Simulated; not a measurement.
SiH4BrCl: several calculations on one system

## 1. Relaxation

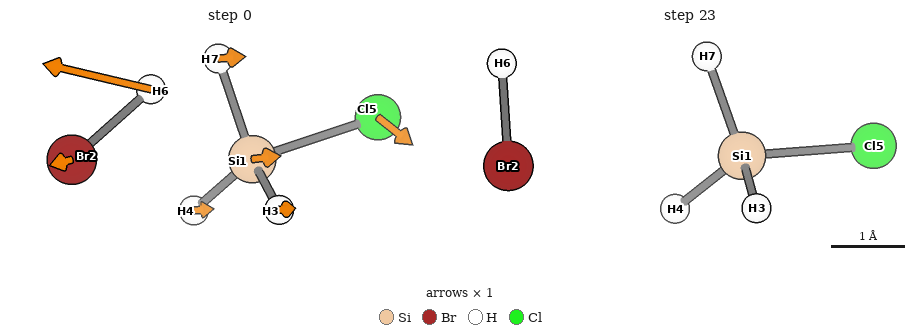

The structure of SiH4BrCl (started from a transition state, displaced along its imaginary mode) before (left) and after (right) a relaxation, at one scale. The orange arrows give the displacements, at their true length.

A ball-and-stick model, seen at a tilt.

Theory: RKS PBE0-D4/def2-TZVP. (force threshold 0.005 eV/Å; at most 200 steps)

Q: What changed between the two?

A: The largest move after the best rigid fit is that of H6, 1.74 Å. By element the largest moves are H 1.74 Å, Cl 0.68 Å, Si 0.47 Å, Br 0.37 Å. Among the contacts that change: Si1–H6 1.854 → 3.958 Å, Si1–Br2 2.816 → 3.648 Å, Br2–H6 1.574 → 1.421 Å, Si1–Cl5 2.046 → 2.059 Å. Among the angles between lasting bonds that change: Cl5–Si1–H7 94.3° → 107.8°, H3–Si1–H4 119.4° → 111.1°. Over 20 accepted moves (23 points after the start) the energy falls by 19.2 kcal/mol. Largest force component: 1.3 eV/Å at the start, 0.001 eV/Å at the end. The line search rejected the trial steps at points 8, 14, 16 of the run, counted from 0. Cost: 43 s on 4 threads of Arm Neoverse V2, on a shared host.

## 2. Relaxation

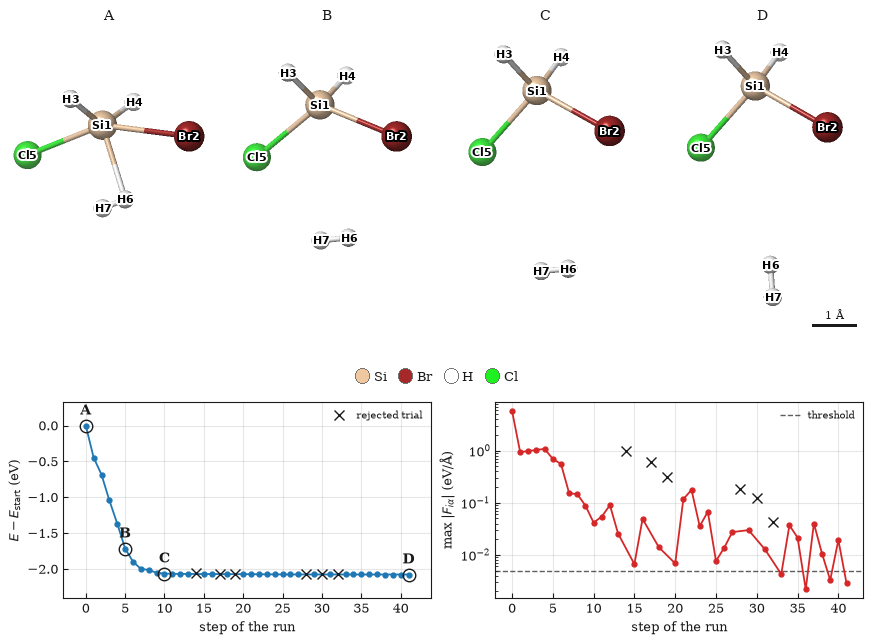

Frames of a relaxation of SiH$_{4}$BrCl (started from a transition state, displaced along its imaginary mode), marked on the history of the run. The picture is a ball-and-stick view, seen at a tilt.

These are results of an electronic-structure code, RKS PBE0-D4/def2-TZVP, not measurements.

The input:
```yaml
crystal:
  periodic: [false, false, false]
  atoms:
    - {symbol: Si, position_ang: [-0.361831, 0.067450, -0.352798]}
    - {symbol: Br, position_ang: [0.321573, -2.216176, -0.184803]}
    - {symbol: H, position_ang: [0.201082, 0.223734, -1.702783]}
    - {symbol: H, position_ang: [-1.707093, -0.210286, 0.173896]}
    - {symbol: Cl, position_ang: [-0.332154, 2.153739, 0.160343]}
    - {symbol: H, position_ang: [0.936037, -0.324250, 0.877021]}
    - {symbol: H, position_ang: [0.942386, 0.305889, 1.029123]}
basis:
  gaussian: {orbitals: def2-TZVP}
hamiltonian: {xc: pbe0, dispersion: d4}
relax: {f_tol: 0.005, max_steps: 200}
```

Launched with:
```bash
dft run in.yaml --threads 4 --pin off --events-out ev --progress --plain --max-ram 9574MiB
```

Q: What happens along the run?

A: The energy falls by 2.077 eV in 35 accepted moves (41 points after the start). The largest force component goes from 5.9 to 0.0029 eV/Å. The line search rejected the trial steps at points 14, 17, 19, 28, 30, 32 of the run, counted from 0. The forces were under the threshold at step 33 (counted from 0), but the run went on from there. The largest move after the best rigid fit is that of H7, 2.10 Å. By element the largest moves are H 2.10 Å, Si 0.90 Å, Cl 0.55 Å, Br 0.48 Å. Among the contacts that change: Si1–H7 1.915 → 4.897 Å, Si1–H6 1.830 → 4.151 Å, Br2–H6 2.255 → 3.510 Å, Si1–Br2 2.390 → 2.206 Å. Bond angles that change, for instance: Br2–Si1–Cl5 155.1° → 110.3°, H3–Si1–H4 134.3° → 112.7°, Br2–Si1–H3 93.2° → 108.4°. Cost: 78 s on 4 threads of Arm Neoverse V2 (shared host). From step 0 to 5: H6 moves most (0.90 Å), energy −1.715 eV. From step 5 to 10: H atoms move most (0.72 Å), energy −0.348 eV. From step 10 to 41: H7 moves most (0.72 Å), energy −0.013 eV.

## 3. Reaction

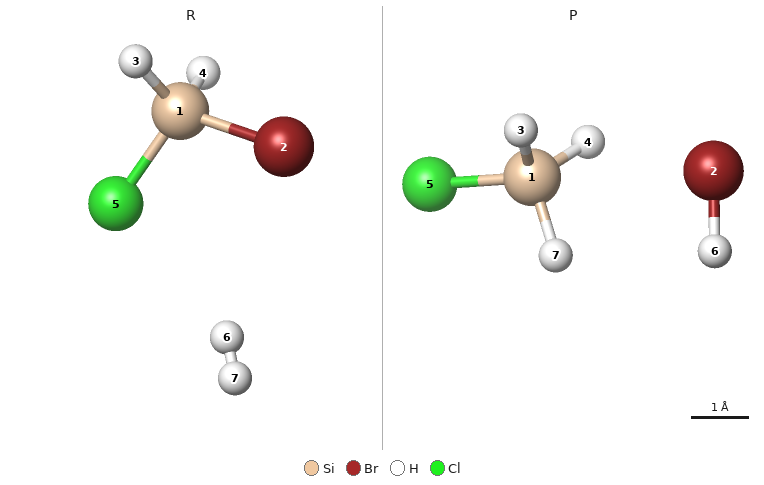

Reactant (R) and product (P) of one elementary step of SiH₄BrCl. A ball-and-stick model, seen at a tilt.

Stationary points at PBE0-D4/def2-TZVP, single-point energies with CCSD(T)/CBS (def2-TZVPP where no basis is named). The energies are electronic, without zero-point or thermal terms, and both ends are the minima reached downhill from the saddle, with any fragments still in contact. CCSD(T)/CBS stands for a frozen-core estimate: MP2 correlation extrapolated from def2-TZVPP and def2-QZVPP, CCSD(T) minus MP2 from the smaller set.

R:
```xyz
7

Si   -0.9879    0.0257   -0.9987
Br    0.0488   -1.8179   -0.3708
H    -0.7002    0.2581   -2.4273
H    -2.4294   -0.1349   -0.7266
Cl   -0.2999    1.6232    0.0698
H     1.9235    0.0194    1.9597
H     2.4450    0.0264    2.4939
```

P:
```xyz
7

Si   -0.4000    0.8624   -0.2075
Br    0.6154   -2.6340    0.0169
H     0.1145    0.4693   -1.5376
H    -1.6027    0.0790    0.1509
Cl   -0.9337    2.8492   -0.2909
H     1.5567   -2.3438    1.0413
H     0.6497    0.7180    0.8268
```

Predict the saddle point between them and the barrier.

Counted by bonded pieces, R holds H₂ + SiH₂BrCl and P holds HBr + SiH₃Cl. From R over the saddle to P, bonds form: Si1–H7 (4.90 → 1.69 → 1.48 Å), Br2–H6 (3.51 → 1.91 → 1.42 Å). Bonds break: Si1–Br2 (2.21 → 2.60 → 3.65 Å), H6–H7 (0.75 → 0.89 → 3.20 Å). The saddle has one imaginary mode, 612i cm⁻¹. With CCSD(T)/CBS the barrier is 50.5 kcal/mol from R and 33.8 kcal/mol from P, and P lies 16.7 kcal/mol above R.

Saddle geometry:

```xyz
7

Si   -0.3229    0.2421   -0.2725
Br    0.4237   -2.2446   -0.0878
H     0.2158    0.2155   -1.6344
H    -1.6390   -0.2061    0.1891
Cl   -0.4036    2.2945    0.1201
H     0.8687   -0.5865    0.7478
H     0.8573    0.2852    0.9377
```

The saddle point in the same view, with dashed sticks for the bonds that form or break:

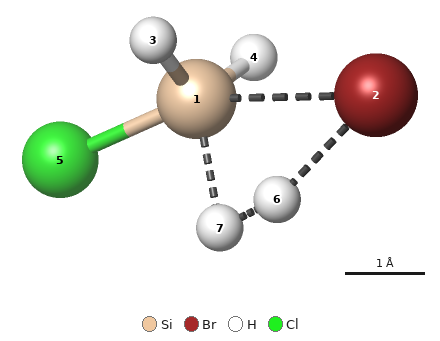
